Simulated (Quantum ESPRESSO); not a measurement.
# Si/GaP(110) interfaces, stepped through the in-plane cubic lattice constant, part 2 of 10

What law, if any, do the results for Si/GaP(110) interfaces follow against the in-plane cubic lattice constant?

Quantum ESPRESSO 7.5; plane-wave DFT, LDA, GBRV ultrasoft pseudopotentials.

So far. Step 2 (Variable-cell relaxation, 5.332 Å):  The last row is no step: it is a fresh SCF in the final cell with a new plane-wave basis, -0 meV from the row before.

## (3) Self-consistent run, 5.332 Å

A bulk run at that cell gives the reference energy and levels.

Contents of m0.first.bulk.in:

```
&control
  prefix = 'm0.first.bulk'
  outdir = './out'
  pseudo_dir = './pseudo'
  calculation = 'scf'
  tprnfor = .true.
/
&system
  ibrav = 0
  nat = 4
  ntyp = 1
  ecutwfc = 40
  ecutrho = 200
  occupations = 'smearing'
  smearing = 'fd'
  degauss = 0.002
  nbnd = 12
/
&electrons
  conv_thr = 1e-09
  mixing_beta = 0.4
  electron_maxstep = 120
/
ATOMIC_SPECIES
  Si  28.0850  si_lda_v1.uspp.F.UPF
CELL_PARAMETERS angstrom
  5.33200000000000 0.00000000000000 0.00000000000000
  0.00000000000000 3.77029335700000 0.00000000000000
  0.00000000000000 0.00000000000000 3.86153465600000
ATOMIC_POSITIONS crystal
  Si  -0.001741014700 0.000000000000 0.000000000000
  Si  0.251741016400 0.500000000000 0.000000000000
  Si  0.498258981300 0.500000000000 0.500000000000
  Si  0.751741017000 0.000000000000 0.500000000000
K_POINTS automatic
  6 8 8 0 0 0
```

On the command line:

```sh
> OMP_NUM_THREADS=1 mpirun -n 4 pw.x -nk 4 -in m0.first.bulk.in > m0.first.bulk.out
```

Log:

```text
[banner, memory and clock lines left out]
Program PWSCF v.7.5 starts
[citation notice left out]

[...]
Message from routine setup:
[...]
bravais-lattice index     =            0
     lattice parameter (alat)  =      10.0760  a.u.
     unit-cell volume          =     523.8679 (a.u.)^3
     number of atoms/cell      =            4
     number of atomic types    =            1
     number of electrons       =        16.00
     number of Kohn-Sham states=           12
     kinetic-energy cutoff     =      40.0000  Ry
     charge density cutoff     =     200.0000  Ry
     scf convergence threshold =      1.0E-09
     mixing beta               =       0.4000
     number of iterations used =            8  plain     mixing
     Exchange-correlation= SLA  PZ   NOGX NOGC
                           (   1   1   0   0   0   0   0)

[...]
PseudoPot. # 1 for Si read from file:
     ./pseudo/si_lda_v1.uspp.F.UPF
     Pseudo is Ultrasoft + core correction, Zval =  4.0
     Generated by new atomic code, or converted to UPF format
     Using radial grid of  899 points,  6 beta functions with:
                l(1) =   0
                l(2) =   0
                l(3) =   1
                l(4) =   1
                l(5) =   2
                l(6) =   2
     Q(r) pseudized with  8 coefficients,  rinner =    0.900   0.900   0.900
                                                       0.900   0.900

     atomic species   valence    mass     pseudopotential
     Si                4.00    28.08500     Si( 1.00)

      4 Sym. Ops. (no inversion) found

[...]
number of k points=   100  Fermi-Dirac smearing, width (Ry)=  0.0020

     Number of k-points >= 100: set verbosity='high' to print them.

     Dense  grid:    24929 G-vectors     FFT dimensions: (  45,  36,  36)

     Smooth grid:    17961 G-vectors     FFT dimensions: (  45,  30,  30)

     Initial potential from superposition of free atoms

     starting charge      15.9976, renormalised to      16.0000
     Starting wfcs are   16 randomized atomic wfcs

     per-process dynamical memory:    30.3 Mb

     Self-consistent Calculation

     iteration #  1     ecut=    40.00 Ry     beta= 0.40
     Davidson diagonalization with overlap
     ethr =  1.00E-02,  avg # of iterations =  3.3

     Threshold (ethr) on eigenvalues was too large:
     Diagonalizing with lowered threshold

     Davidson diagonalization with overlap
     ethr =  7.16E-04,  avg # of iterations =  1.6

     total energy              =     -38.52518803 Ry
     estimated scf accuracy    <       0.12184159 Ry

     iteration #  2     ecut=    40.00 Ry     beta= 0.40
[...]
total energy              =     -38.51693208 Ry
     estimated scf accuracy    <       0.03213833 Ry

     iteration #  3     ecut=    40.00 Ry     beta= 0.40
[...]
total energy              =     -38.51947589 Ry
     estimated scf accuracy    <       0.00062997 Ry

     iteration #  4     ecut=    40.00 Ry     beta= 0.40
[...]
total energy              =     -38.51974959 Ry
     estimated scf accuracy    <       0.00008162 Ry

     iteration #  5     ecut=    40.00 Ry     beta= 0.40
[...]
total energy              =     -38.51977085 Ry
     estimated scf accuracy    <       0.00000081 Ry

     iteration #  6     ecut=    40.00 Ry     beta= 0.40
[...]
total energy              =     -38.51977271 Ry
     estimated scf accuracy    <       0.00000060 Ry

     iteration #  7     ecut=    40.00 Ry     beta= 0.40
[...]
total energy              =     -38.51977278 Ry
     estimated scf accuracy    <       0.00000001 Ry

     iteration #  8     ecut=    40.00 Ry     beta= 0.40
[...]
End of self-consistent calculation

     Number of k-points >= 100: set verbosity='high' to print the bands.

     the Fermi energy is     6.5235 ev

!    total energy              =     -38.51977279 Ry
     estimated scf accuracy    <          4.2E-10 Ry
     smearing contrib. (-TS)   =      -0.00000434 Ry
     internal energy E=F+TS    =     -38.51976845 Ry

     The total energy is F=E-TS. E is the sum of the following terms:
     one-electron contribution =      10.56792448 Ry
     hartree contribution      =       2.17489981 Ry
     xc contribution           =     -17.31709030 Ry
     ewald contribution        =     -33.94550244 Ry

     convergence has been achieved in   8 iterations

     Forces acting on atoms (cartesian axes, Ry/au):

     atom    1 type  1   force =     0.00009287    0.00000000    0.00000000
     atom    2 type  1   force =    -0.00009083    0.00000000    0.00000000
     atom    3 type  1   force =     0.00009731    0.00000000    0.00000000
     atom    4 type  1   force =    -0.00009936    0.00000000    0.00000000

     Total force =     0.000190     Total SCF correction =     0.000005

[...]
```

The job ended after 12 s (4 MPI ranks of Arm Neoverse V1, shared host; peak memory 0.32 GiB).

Read from the output:

| Property | Result |
| --- | --- |
| free energy | -524.0882 eV |
| Fermi energy | 6.524 eV |
| valence top, on the run's zero | 6.428 eV |
| conduction bottom, on the run's zero | 6.640 eV |
| gap by band count | 0.2120 eV |

## (4) Potential by pp.x, 5.332 Å

plot_num = 11 writes the bare and Hartree potential, from which vacuum levels or, in a crystal, the mean potential are read.

Contents of m0.first.bulk.pot.in:

```
&inputpp
  prefix = 'm0.first.bulk'
  outdir = './out'
  filplot = 'm0.first.bulk.pot.dat'
  plot_num = 11
/
```

On the command line:

```sh
> OMP_NUM_THREADS=1 mpirun -n 4 pp.x -in m0.first.bulk.pot.in > m0.first.bulk.pot.out
```

Log:

```text
[banner, memory and clock lines left out]
Program POST-PROC v.7.5 starts

          URL

     ./out/m0.first.bulk.save/

     IMPORTANT: XC functional enforced from input :
     Exchange-correlation= PZ
                           (   1   1   0   0   0   0   0)
     Any further DFT definition will be discarded
     Please, verify this is what you really want

     Calling punch_plot, plot_num =  11
     Writing data to file  m0.first.bulk.pot.dat
     Message from routine chdens:
     namelist plot not found or invalid, exiting
```

The job ended after 0.71 s (4 MPI ranks; peak memory 0.09 GiB).

Electrostatic potential energy of an electron; zero at the highest filled level of the SCF mesh. Potential energy, planar mean against z:

```csv
z (Å),"potential energy, planar mean (eV)"
0.00,-9.85
0.32,-7.45
0.54,-4.22
0.86,-0.872
1.18,-1.56
1.39,-4.22
1.72,-8.73
2.04,-9.56
2.36,-5.87
2.57,-2.71
2.90,-0.658
3.22,-2.71
3.43,-5.87
3.75,-9.56
```

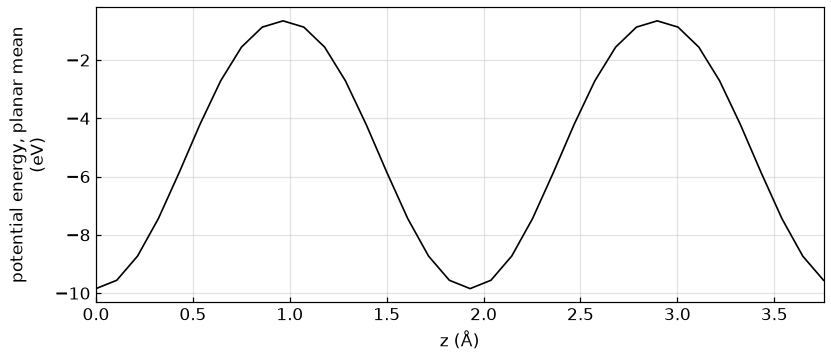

Potential energy, planar mean, plotted against z.

[end of part 2 of 10]

[Logs are printed without paths, hosts, clocks, repeated set-up lines and the standing remarks that a program may print on its own settings, such as how far it seeks lower states.]

[Hosts, paths, dates, database ids (printed as entryN), source tags and the programs' standing remarks are cut or masked in the printed files.]

[Maps of the electrostatic potential energy from the unnamed code leave out the sawtooth potential of an applied field or a dipole correction, so their vacuum need not be flat; planar profiles and work functions include it.]
